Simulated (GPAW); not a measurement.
# Eigenchannels: Ti chain with one Cl atom in line

The transmission of a Ti chain with one Cl atom in line is taken apart here into eigenchannels, independent ways through the junction (PBE in GPAW, DZP basis). They are numbered by size at each energy, so that one number can stand for different waves at different energies. At some energies further channels pass something, which are left out here. The atoms stand where they were built, without relaxation. Both spins are treated alike.

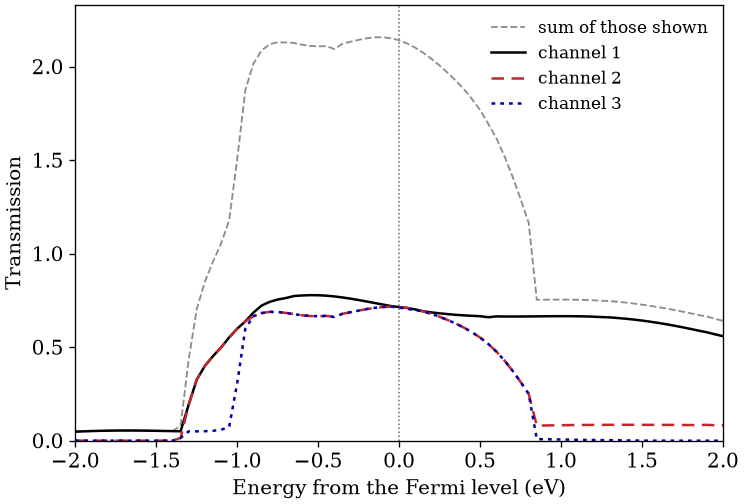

At the Fermi level channel 1, channel 2 and channel 3 pass 0.71, 0.71 and 0.71 of an electron wave for each spin. In this window channel 2 passes more than a tenth only between −1.30 and 0.80 eV. The leads are straight, evenly spaced chains, which a free chain of such atoms needn't be.

Unless a measurement is named, the values are calculated.

Measured cost: 3.2 min on 1 thread of Arm Neoverse V1, shared host (GPAW, transmission, PBE, LCAO, Ti14Cl, 15 atoms, k-mesh 1×1×3, basis dzp, transverse mesh 1×1).
